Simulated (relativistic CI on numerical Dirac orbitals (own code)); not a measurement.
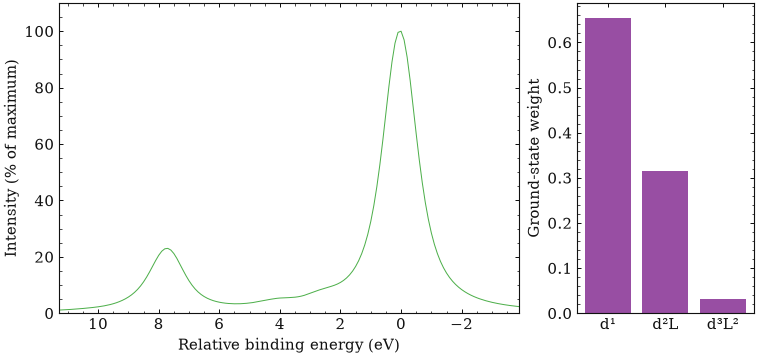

1s photoemission of nominal Ti³⁺ (d¹) with Δ = 5.8, U_dd = 5.8, U_pd = 7, 10Dq = 1.3 (ligand 0.7), V(eg) = 2.2, V(t2g) = −1.11 eV, final-state hopping scaled by 0.8. Charge-transfer multiplet model of a cubic metal–ligand cluster, up to 2 ligand holes (L), atomic integrals computed for Dirac–Coulomb–Breit ions and scaled by 0.8, 20 K, Voigt broadening (Lorentzian 1.1 eV, Gaussian 0.6 eV). Energies are counted from the highest peak in the lower part of the range.

Question: What does the figure show?

Answer: The main maxima lie at 0.0 eV (100) and 7.7 eV (23), heights in % of the largest. The ground state is 65 % d¹, 31 % d²L and 3 % d³L², with 1.38 d electrons and S = 0.50.
